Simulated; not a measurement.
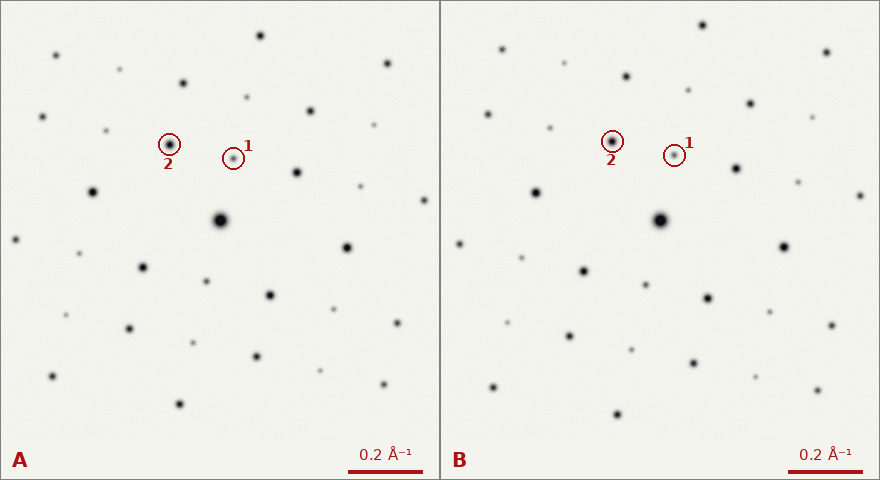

Kinematic electron diffraction patterns (120 kV, B = 0.5 Å², same scale) along [1-10] of the run's own cell, for the start and the end of one relaxation of Cs3Ag with DFT PBE, scalar-relativistic, plane waves, PAW. k mesh 6×6×8. The start is a generated model structure, and the relaxation ends in the nearest stationary point of its symmetry, not necessarily the ground state. Spot 1 is -1 -1 0 and spot 2 is -1 -1 -1 in both.

Start structure:

```yaml
crystal:
  lattice:
    - [11.09111, 0.00000, 0.00000]
    - [-5.54555, 9.60518, 0.00000]
    - [0.00000, 0.00000, 5.80117]
  atoms:
    - { symbol: Cs, position: [0.32369, 0.00000, 0.25000] }
    - { symbol: Cs, position: [0.00000, 0.32369, 0.25000] }
    - { symbol: Cs, position: [0.67631, 0.67631, 0.25000] }
    - { symbol: Cs, position: [0.67631, 0.00000, 0.75000] }
    - { symbol: Cs, position: [0.32369, 0.32369, 0.75000] }
    - { symbol: Cs, position: [0.00000, 0.67631, 0.75000] }
    - { symbol: Ag, position: [0.00000, 0.00000, 0.25000] }
    - { symbol: Ag, position: [0.00000, 0.00000, 0.75000] }
```

Which pattern belongs to the start structure, and which to the relaxed one?

Answer. B is the start: its cell gives d(1) = 5.546 Å, d(2) = 4.009 Å and an angle of 43.7°. A is the relaxed structure, with d(1) = 5.860 Å (+5.7 %), d(2) = 4.070 Å (+1.5 %) and 46.0°.

What did the relaxation do to the structure and the energy?

Answer. The volume changed by +8.9 % to 84.14 Å³ an atom; with the mean shift removed, the atoms moved by up to 0.07 Å relative to the cell; the space group stayed P6_3/mcm (No. 193); the free energy fell by 7.2 meV an atom. Relaxed cell: a = 11.721 Å, b = 11.721 Å, c = 5.658 Å, α = 90.00°, β = 90.00°, γ = 120.00°.

Cost: the PBE cell relaxation behind this (8 atoms in its input) took 9.7 min of wall time on one thread of Intel Xeon Platinum 8488C (Sapphire Rapids), with a peak memory of 1.3 GiB. The command was `dft run input.yaml --threads 1 --pin off --max-ram 2560MiB --backend cpu --events-out ev --progress --plain --runs-dir out`. The host was shared with other jobs. The program was a development build.
